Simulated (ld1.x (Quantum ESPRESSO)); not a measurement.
# Pseudopotential generation for silver: TM, LDA (PW92)

Aim: build the potential from the settings below, then test how well it stands in for the atom: other configurations, scattering, ghost states and the plane-wave cutoff that it needs.

Program: ld1.x (Quantum ESPRESSO) 7.5. Reference atom: LDA (PW92), scalar-relativistic, spherical and spin-unpolarised. All values are calculated.

## Step 1: The design

Typed settings, in words:

* element: silver (Ag, Z = 47)
* type: norm-conserving Troullier–Martins (Kleinman–Bylander form)
* frozen core: [Kr]
* valence charge: 11
* reference configuration: 4d10 5s0.75 5p0.25
* partial waves: 5s (bound): rc 2.50 bohr; 5p (bound): rc 3.35 bohr; 4d (bound): rc 1.62 bohr
* local potential: all-electron potential smoothed inside 2.85 bohr (lloc = -1)
* core correction: a·sin(br)/r model core, default radius (core density twice the valence density)

The nodes and maxima of the atom's own shells, from an earlier all-electron run, set the scale for the radii.

All-electron outer shells of the reference configuration (LDA (PW92), scalar-relativistic, ld1.x):

```
shell  level (eV)  outermost node (bohr)  outermost maximum (bohr)
   4s      -95.62                   0.44                      0.82
   4p      -59.21                   0.44                      0.87
   4d       -8.20                   0.43                      1.04
   5s       -5.10                   1.11                      2.46
   5p       -1.17                   1.25                      3.62
```

## Step 2: Generating the potential

Ag.in

```
 &input
   title='Ag', zed=47., rel=1, dft='PW', iswitch=3,
   config='[Kr] 4d10 5s0.75 5p0.25',
   nld=3, rlderiv=3.65, eminld=-3.0, emaxld=5.0, deld=0.02
 /
 &inputp
   pseudotype=2, tm=.true., lloc=-1, rcloc=2.85,
   nlcc=.true.,
   file_pseudopw='Ag.UPF', file_wfcaegen='ae.wfc', file_wfcncgen='nc.wfc', file_beta='beta', file_chi='chi'
 /
3
5S  1  0   0.75   0.00  2.50  2.50  0.0
5P  2  1   0.25   0.00  3.35  3.35  0.0
4D  3  2  10.00   0.00  1.62  1.62  0.0
 &test
   configts(1)='4d10 5s0.75 5p0.25'
 /
```

Launch:

```console
$ ld1.x < Ag.in > Ag.out
```

What the program wrote to Ag.out (without the banner and most projector matrices):

```text
     Program LD1 v.7.5
     --------------------------- All-electron run ----------------------------

     Ag
     scalar relativistic calculation

     atomic number is 47.00
     dft =PW   lsd =0 sic =0 latt =0  beta=0.20 tr2=1.0E-14
     Exchange-correlation= PW
                           (   1   4   0   0   0   0   0)
     mesh =1237 r(mesh) =  99.46963 a.u. xmin = -7.00 dx = 0.01250
     1 Ry =  13.60569312 eV, c = 137.03599908

     n l     nl                  e(Ry)          e(Ha)          e(eV)
     1 0     1S 1( 2.00)     -1859.4801      -929.7400    -25299.5153
     2 0     2S 1( 2.00)      -273.8818      -136.9409     -3726.3512
     2 1     2P 1( 6.00)      -245.8307      -122.9153     -3344.6970
     3 0     3S 1( 2.00)       -50.2064       -25.1032      -683.0935
     3 1     3P 1( 6.00)       -40.9928       -20.4964      -557.7356
     4 0     4S 1( 2.00)        -7.0280        -3.5140       -95.6201
     4 1     4P 1( 6.00)        -4.3522        -2.1761       -59.2142
     3 2     3D 1(10.00)       -26.4166       -13.2083      -359.4158
     4 2     4D 1(10.00)        -0.6025        -0.3012        -8.1974
     5 0     5S 1( 0.75)        -0.3746        -0.1873        -5.0962
     5 1     5P 1( 0.25)        -0.0861        -0.0430        -1.1711

     final scf error:  6.3E-15 reached in  25 iterations

     Etot =  -10622.196813 Ry,   -5311.098407 Ha, -144522.350134 eV

     Ekin =   11032.399692 Ry,    5516.199846 Ha,  150103.444626 eV
     Encl =  -25683.773653 Ry,  -12841.886827 Ha, -349445.542565 eV
     Eh   =    4317.391310 Ry,    2158.695655 Ha,   58741.101253 eV
     Exc  =    -288.214162 Ry,    -144.107081 Ha,   -3921.353448 eV

     normalization and overlap integrals

     s(1S/1S) =  1.000000  <r> =   0.0311  <r2> =    0.0013  r(max) =   0.0202
     s(2S/2S) =  1.000000  <r> =   0.1351  <r2> =    0.0215  r(max) =   0.1136
     s(2P/2P) =  1.000000  <r> =   0.1177  <r2> =    0.0169  r(max) =   0.0907
     s(3S/3S) =  1.000000  <r> =   0.3692  <r2> =    0.1559  r(max) =   0.3328
     s(3P/3P) =  1.000000  <r> =   0.3681  <r2> =    0.1574  r(max) =   0.3246
     s(4S/4S) =  1.000000  <r> =   0.9112  <r2> =    0.9422  r(max) =   0.8186
     s(4P/4P) =  1.000000  <r> =   1.0004  <r2> =    1.1496  r(max) =   0.8714
     s(3D/3D) =  1.000000  <r> =   0.3460  <r2> =    0.1427  r(max) =   0.2725
     s(4D/4D) =  1.000000  <r> =   1.4169  <r2> =    2.4996  r(max) =   1.0381
     s(5S/5S) =  1.000000  <r> =   3.0861  <r2> =   11.0812  r(max) =   2.4592
     s(5P/5P) =  1.000000  <r> =   5.0008  <r2> =   30.4217  r(max) =   3.6232

     ------------------------ End of All-electron run ------------------------

     --------------------- Generating NC pseudopotential ---------------------

      Generating local potential from pseudized AE potential:
      Matching radius rcloc =   2.8500

      Local pseudo, rcloc= 2.857 Estimated cut-off energy=     3.02 Ry

      Computing core charge for nlcc:

       r > 0.79 : true rho core
       r < 0.79 : rho core = a sin(br)/r    a=  18.11  b=   2.69

      Integrated core pseudo-charge :  10.76

      Wfc   5S  rcut= 2.521  Using Troullier-Martins method

      Wfc   5P  rcut= 3.320  Using Troullier-Martins method

      Wfc   4D  rcut= 1.608  Using Troullier-Martins method

     ------------------- End of pseudopotential generation -------------------

     [... the all-electron block is printed once more ...]


     Computing logarithmic derivative in   3.64597
     Computing logarithmic derivative in   3.64597
     Computing the partial wave expansion
     R is outside the sphere for l=    0 j= 0.00
     R is outside the sphere for l=    1 j= 0.00
     R is outside the sphere for l=    2 j= 0.00

     ---------------------- Testing the pseudopotential ----------------------

     Ag
     scalar relativistic calculation

     atomic number is 47.00   valence charge is 11.00
     dft =PW   lsd =0 sic =0 latt =0  beta=0.20 tr2=1.0E-14
     mesh =1237 r(mesh) =  99.46963 xmin = -7.00 dx = 0.01250

     n l     nl             e AE (Ry)        e PS (Ry)    De AE-PS (Ry)
     3 2     4D   1(10.00)       -0.60250       -0.60250        0.00001
     1 0     5S   1( 0.75)       -0.37456       -0.37456        0.00000
     2 1     5P   1( 0.25)       -0.08607       -0.08607       -0.00000

     eps = 3.9E-15  iter =  8

     Etot =  -10622.196813 Ry,   -5311.098407 Ha, -144522.350134 eV
     Etotps =   -94.008646 Ry,     -47.004323 Ha,   -1279.052783 eV

     Ekin =      66.433566 Ry,      33.216783 Ha,     903.874706 eV
     Encl =    -148.168774 Ry,     -74.084387 Ha,   -2015.938867 eV
     Ehrt =      71.231810 Ry,      35.615905 Ha,     969.158149 eV
     Ecxc =     -34.911348 Ry,     -17.455674 Ha,    -474.993083 eV
     (Ecc =     -18.277937 Ry,      -9.138968 Ha,    -248.683997 eV)
     Epseu=     -48.593900 Ry,     -24.296950 Ha,    -661.153689 eV

     ---------------------- End of pseudopotential test ----------------------
```

Run time: 1.8 s. Hardware: 1 thread of Neoverse-V1, shared host. (Generation and the later configuration tests together.)

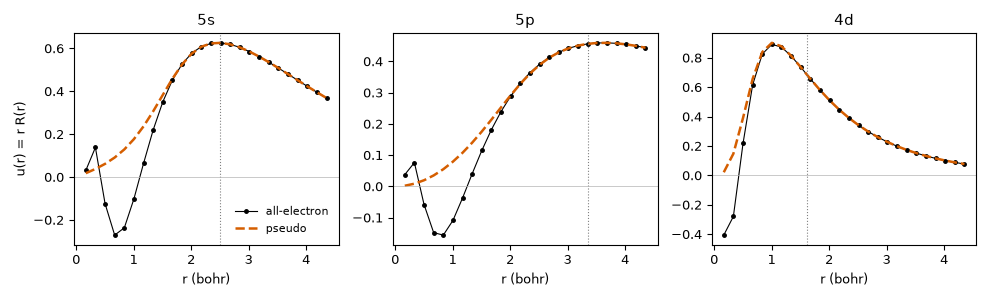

All-electron and pseudo partial waves (5s, 5p, 4d), with the matching radii dotted. The curves join 26 sampled radii, too few to resolve the innermost nodes.

## Step 3: Transferability test

Ag.test.in

```
 &input
   title='Ag', zed=47., rel=1, dft='PW', iswitch=2,
   config='[Kr] 4d10 5s0.75 5p0.25'
 /
 &test
   file_pseudo='Ag.UPF', nconf=10,
   configts(1)='4d10 5s0.75 5p0.25',
   configts(2)='4d10 5s1 5p0',
   configts(3)='4d10 5s0 5p0',
   configts(4)='4d9 5s0 5p0',
   configts(5)='4d10 5s0 5p1',
   configts(6)='4d9 5s1 5p1',
   configts(7)='4d8 5s0 5p0',
   configts(8)='4d9 5s2 5p0',
   configts(9)='4d10 5s0.75 5p0.25', lsdts(9)=1,
   configts(10)='4d10 5s1 5p0', lsdts(10)=1
 /
```

Launch:

```console
$ ld1.x < Ag.test.in > Ag.test.out
```

Ag.test.out, the pseudopotential blocks, each with the warnings that came before it:

```text
     ---------------------- Testing the pseudopotential ----------------------

     Ag
     scalar relativistic calculation

     atomic number is 47.00   valence charge is 11.00
     dft =PW   lsd =0 sic =0 latt =0  beta=0.20 tr2=1.0E-14
     mesh =1237 r(mesh) =  99.46963 xmin = -7.00 dx = 0.01250

     n l     nl             e AE (Ry)        e PS (Ry)    De AE-PS (Ry)
     3 2     4D   1(10.00)       -0.60250       -0.60250        0.00001
     1 0     5S   1( 0.75)       -0.37456       -0.37456        0.00000
     2 1     5P   1( 0.25)       -0.08607       -0.08607        0.00000

     eps = 7.5E-16  iter =  6

     Etot =  -10622.196813 Ry,   -5311.098407 Ha, -144522.350134 eV
     Etotps =   -94.008646 Ry,     -47.004323 Ha,   -1279.052788 eV

     Ekin =      66.433564 Ry,      33.216782 Ha,     903.874692 eV
     Encl =    -148.168773 Ry,     -74.084387 Ha,   -2015.938861 eV
     Ehrt =      71.231810 Ry,      35.615905 Ha,     969.158144 eV
     Ecxc =     -34.911348 Ry,     -17.455674 Ha,    -474.993081 eV
     (Ecc =     -18.277937 Ry,      -9.138968 Ha,    -248.683997 eV)
     Epseu=     -48.593899 Ry,     -24.296950 Ha,    -661.153681 eV

     ---------------------- End of pseudopotential test ----------------------

     ---------------------- Testing the pseudopotential ----------------------

     Ag
     [...]
     n l     nl             e AE (Ry)        e PS (Ry)    De AE-PS (Ry)
     3 2     4D   1(10.00)       -0.56316       -0.56335        0.00019
     1 0     5S   1( 1.00)       -0.34639       -0.34626       -0.00013
     2 1     5P   1( 0.00)       -0.06192       -0.06188       -0.00005

     eps = 1.1E-15  iter =  9

     Etot =  -10622.268280 Ry,   -5311.134140 Ha, -144523.322487 eV
     Etotps =   -94.080114 Ry,     -47.040057 Ha,   -1280.025160 eV
     dEtot_ae =      -0.071467 Ry
     dEtot_ps =      -0.071468 Ry,   Delta E=       0.000001 Ry

     [...]
     ---------------------- End of pseudopotential test ----------------------

     ---------------------- Testing the pseudopotential ----------------------

     Ag
     [...]
     n l     nl             e AE (Ry)        e PS (Ry)    De AE-PS (Ry)
     3 2     4D   1(10.00)       -1.17009       -1.16857       -0.00151
     1 0     5S   1( 0.00)       -0.85398       -0.85576        0.00178
     2 1     5P   1( 0.00)       -0.47141       -0.47316        0.00175

     eps = 9.7E-17  iter =  7

     Etot =  -10621.673289 Ry,   -5310.836645 Ha, -144515.227224 eV
     Etotps =   -93.484399 Ry,     -46.742200 Ha,   -1271.920047 eV
     dEtot_ae =       0.523524 Ry
     dEtot_ps =       0.524247 Ry,   Delta E=      -0.000723 Ry

     [...]
     ---------------------- End of pseudopotential test ----------------------

     ---------------------- Testing the pseudopotential ----------------------

     Ag
     [...]
     n l     nl             e AE (Ry)        e PS (Ry)    De AE-PS (Ry)
     3 2     4D   1( 9.00)       -2.14255       -2.16097        0.01842  !
     1 0     5S   1( 0.00)       -1.55281       -1.55681        0.00400
     2 1     5P   1( 0.00)       -1.06417       -1.06985        0.00568  !

     eps = 7.6E-17  iter =  7

     Etot =  -10620.028009 Ry,   -5310.014005 Ha, -144492.842053 eV
     Etotps =   -91.831793 Ry,     -45.915897 Ha,   -1249.435197 eV
     dEtot_ae =       2.168804 Ry
     dEtot_ps =       2.176853 Ry,   Delta E=      -0.008049 Ry

     [...]
     ---------------------- End of pseudopotential test ----------------------

     ---------------------- Testing the pseudopotential ----------------------

     Ag
     [...]
     n l     nl             e AE (Ry)        e PS (Ry)    De AE-PS (Ry)
     3 2     4D   1(10.00)       -0.70530       -0.70470       -0.00060
     1 0     5S   1( 0.00)       -0.44488       -0.44510        0.00023
     2 1     5P   1( 1.00)       -0.13623       -0.13630        0.00007

     eps = 4.8E-16  iter =  9

     Etot =  -10621.972929 Ry,   -5310.986465 Ha, -144519.304037 eV
     Etotps =   -93.784661 Ry,     -46.892331 Ha,   -1276.005318 eV
     dEtot_ae =       0.223884 Ry
     dEtot_ps =       0.223985 Ry,   Delta E=      -0.000101 Ry

     [...]
     ---------------------- End of pseudopotential test ----------------------

     ---------------------- Testing the pseudopotential ----------------------

     Ag
     [...]
     n l     nl             e AE (Ry)        e PS (Ry)    De AE-PS (Ry)
     3 2     4D   1( 9.00)       -0.93002       -0.94669        0.01667  !
     1 0     5S   1( 1.00)       -0.51659       -0.51505       -0.00154
     2 1     5P   1( 1.00)       -0.16609       -0.16478       -0.00131

     eps = 7.3E-15  iter = 12

     Etot =  -10621.637780 Ry,   -5310.818890 Ha, -144514.744100 eV
     Etotps =   -93.441269 Ry,     -46.720635 Ha,   -1271.333235 eV
     dEtot_ae =       0.559033 Ry
     dEtot_ps =       0.567377 Ry,   Delta E=      -0.008343 Ry

     [...]
     ---------------------- End of pseudopotential test ----------------------

     Warning: n=3, l=2 expected 0 nodes, found 1
     ---------------------- Testing the pseudopotential ----------------------

     Ag
     [...]
     n l     nl             e AE (Ry)        e PS (Ry)    De AE-PS (Ry)
     3 2     4D   1( 8.00)       -3.23195       -3.28435        0.05240  !
     1 0     5S   1( 0.00)       -2.33348       -2.35156        0.01808  !
     2 1     5P   1( 0.00)       -1.75139       -1.77799        0.02659  !

     eps = 7.6E-17  iter =  7

     Etot =  -10617.349836 Ry,   -5308.674918 Ha, -144456.403643 eV
     Etotps =   -89.118938 Ry,     -44.559469 Ha,   -1212.524927 eV
     dEtot_ae =       4.846978 Ry
     dEtot_ps =       4.889708 Ry,   Delta E=      -0.042730 Ry

     [...]
     ---------------------- End of pseudopotential test ----------------------

     ---------------------- Testing the pseudopotential ----------------------

     Ag
     [...]
     n l     nl             e AE (Ry)        e PS (Ry)    De AE-PS (Ry)
     3 2     4D   1( 9.00)       -0.79912       -0.81496        0.01584  !
     1 0     5S   1( 2.00)       -0.42882       -0.42651       -0.00231
     2 1     5P   1( 0.00)       -0.10072       -0.09903       -0.00170

     eps = 9.5E-15  iter = 11

     Etot =  -10621.976579 Ry,   -5310.988289 Ha, -144519.353693 eV
     Etotps =   -93.779700 Ry,     -46.889850 Ha,   -1275.937819 eV
     dEtot_ae =       0.220234 Ry
     dEtot_ps =       0.228946 Ry,   Delta E=      -0.008712 Ry

     [...]
     ---------------------- End of pseudopotential test ----------------------

     ---------------------- Testing the pseudopotential ----------------------

     Ag
     [...]
     n l     nl             e AE (Ry)        e PS (Ry)    De AE-PS (Ry)
     3 2     4D   1( 5.00)       -0.60344       -0.60370        0.00027
     1 0     5S   1( 0.75)       -0.39150       -0.39148       -0.00002
     2 1     5P   1( 0.25)       -0.09876       -0.09877        0.00001
     3 2     4D   2( 5.00)       -0.59187       -0.59177       -0.00011
     1 0     5S   2( 0.00)       -0.34648       -0.34658        0.00010
     2 1     5P   2( 0.00)       -0.06380       -0.06383        0.00003

     eps = 4.9E-15  iter = 15

     Etot =  -10622.207322 Ry,   -5311.103661 Ha, -144522.493106 eV
     Etotps =   -94.019134 Ry,     -47.009567 Ha,   -1279.195479 eV
     dEtot_ae =      -0.010508 Ry
     dEtot_ps =      -0.010488 Ry,   Delta E=      -0.000021 Ry

     [...]
     ---------------------- End of pseudopotential test ----------------------

     ---------------------- Testing the pseudopotential ----------------------

     Ag
     [...]
     n l     nl             e AE (Ry)        e PS (Ry)    De AE-PS (Ry)
     3 2     4D   1( 5.00)       -0.56678       -0.56726        0.00048
     1 0     5S   1( 1.00)       -0.36614       -0.36599       -0.00015
     2 1     5P   1( 0.00)       -0.07547       -0.07544       -0.00003
     3 2     4D   2( 5.00)       -0.55323       -0.55326        0.00003
     1 0     5S   2( 0.00)       -0.31823       -0.31821       -0.00002
     2 1     5P   2( 0.00)       -0.04187       -0.04185       -0.00002

     eps = 5.4E-15  iter = 10

     Etot =  -10622.280122 Ry,   -5311.140061 Ha, -144523.483605 eV
     Etotps =   -94.091927 Ry,     -47.045964 Ha,   -1280.185887 eV
     dEtot_ae =      -0.083309 Ry
     dEtot_ps =      -0.083281 Ry,   Delta E=      -0.000027 Ry

     [...]
     ---------------------- End of pseudopotential test ----------------------
```

Energies count from the reference configuration 4d10 5s0.75 5p0.25; the error is all-electron less pseudo. Spin-polarised rows fill open shells by Hund's rule and count from the unpolarised reference. A star marks tests that logged a warning.

| valence configuration | charge | ΔE all-electron (eV) | error AE − PS (meV) |
| --- | --- | --- | --- |
| 4d10 5s1 5p0 | 0 | -0.972 | 0.0 |
| 4d10 5s0 5p0 | +1 | 7.123 | -9.8 |
| 4d9 5s0 5p0 | +2 | 29.508 | -110 |
| 4d10 5s0 5p1 | 0 | 3.046 | -1.4 |
| 4d9 5s1 5p1 | 0 | 7.606 | -114 |
| 4d8 5s0 5p0 * | +3 | 65.946 | -581 |
| 4d9 5s2 5p0 | 0 | 2.996 | -119 |
| 4d10 5s0.75 5p0.25 (spin-polarised) | 0 | -0.143 | -0.3 |
| 4d10 5s1 5p0 (spin-polarised) | 0 | -1.133 | -0.4 |

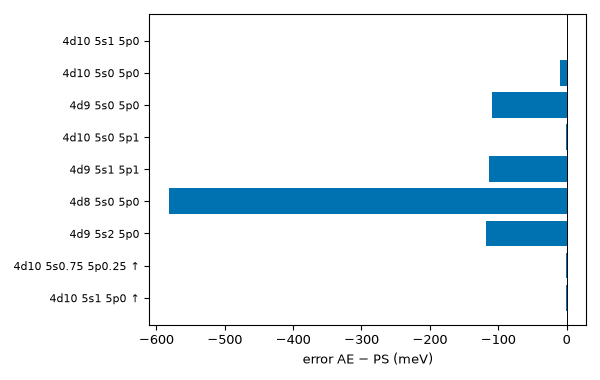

Error of the potential in each test configuration; ↑ marks spin-polarised tests.

## Step 4: Scattering by logarithmic derivatives

Taken from the files of the generation run. The phase is arctan(r·u′/u) with u = r·R, unwrapped, with energies in Ry. A pole is an energy at which the radial function vanishes at the test radius. The pseudo phase is shifted by a multiple of π to meet the all-electron one at the reference energy. Levels narrower than the energy grid can be missing from the poles. The last column is the largest difference on the grid between −1 and +1 Ry.

| channel | radius (bohr) | reference (Ry) | poles AE | poles PS | window around the reference with phases within 0.05 rad (Ry) | largest difference near zero (rad) |
| --- | --- | --- | --- | --- | --- | --- |
| s | 3.65 | -0.37 | 0.12, 3.99 | 0.12, 2.70, 4.91 | below 1.1 | 0.015 |
| p | 3.65 | -0.09 | 0.84, 4.89 | 0.81, 3.41 | below 1.5 | 0.010 |
| d | 3.65 | -0.60 | -0.57, 2.21 | -0.57, 2.40 | below 0.5 | 0.178 |

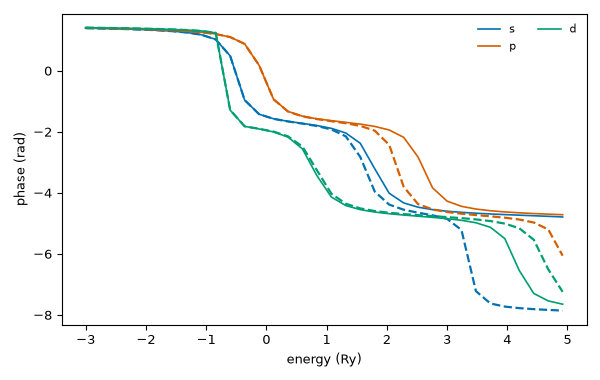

All-electron (solid) and pseudo (dashed) phases against energy.

## Step 5: Cutoff and ghost test in a Bessel basis

A separate test, outside the generator: the pseudo-atom's Hamiltonian at the reference potential is diagonalised in spherical Bessel functions j_l(qr) that vanish at 20 bohr, with q² up to the cutoff.

All-electron valence levels (Ry): 5s -0.3746, 5p -0.0861, 4d -0.6025. The lowest levels of each channel (Ry) by cutoff; the last column sums, over occupied levels, occupation times the distance from the level at 400 Ry. A positive value at high cutoff is not a bound level.

```
cutoff (Ry)     s #1     p #1     d #1    f #1  Σ f·Δε (mRy)
          8  -0.3717  -0.0859   0.0397  0.0939        6423.8
         15  -0.3730  -0.0860   0.0366  0.0939        6392.5
         21  -0.3744  -0.0860  -0.0460  0.0939        5565.0
         35  -0.3745  -0.0860  -0.4546  0.0939        1479.1
         50  -0.3746  -0.0860  -0.5891  0.0939         133.6
         70  -0.3746  -0.0860  -0.6022  0.0939           3.0
         90  -0.3746  -0.0860  -0.6024  0.0939           1.4
        100  -0.3746  -0.0860  -0.6024  0.0939           1.0
        120  -0.3746  -0.0860  -0.6025  0.0939           0.3
        400  -0.3746  -0.0860  -0.6025  0.0939           0.0
```

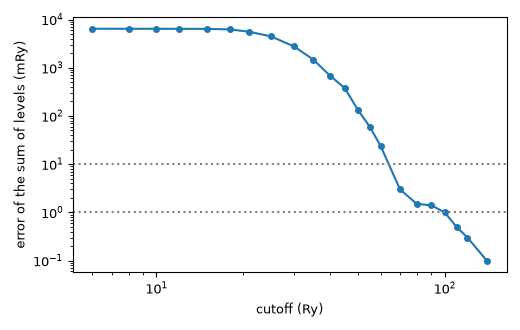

Occupation-weighted error of the valence levels against the cutoff; the dotted lines mark 10 and 1 mRy.

The sum stays within 10 mRy from 70 Ry and within 1 mRy from 100 Ry. The sum leaves out empty levels, which can need more. Ghost test: no level below the all-electron spectrum of its channel (s, p, d, f tested).

## Step 6: Outcome

| quantity | value |
| --- | --- |
| cutoffs for 10 and 1 mRy, occupied levels | 70 Ry and 100 Ry |
| bound ghosts | none found |
| largest test error (AE − PS), unpolarised tests | -581 meV, for 4d8 5s0 5p0 (this test logged a warning) |
| largest phase difference near zero energy, channels read | 0.178 rad |

**Reading.** By total energies transferability is poor: the largest error is 581 meV on 65.9 eV, for 4d8 5s0 5p0. That test lies far up in energy; among those under 40 eV, nearer to bonding, the largest error is 119 meV. The potential is of middling hardness: the looser tolerance needs 70 Ry. The slowest occupied level is 4d: taken alone it needs 70 Ry to come within 1 mRy, against 18 Ry for 5s. It is free of bound ghosts as far as tested. Near zero energy the largest phase difference among the channels read is 0.18 rad, in the d channel. These are tests on the free atom; a crystal test is still owed.
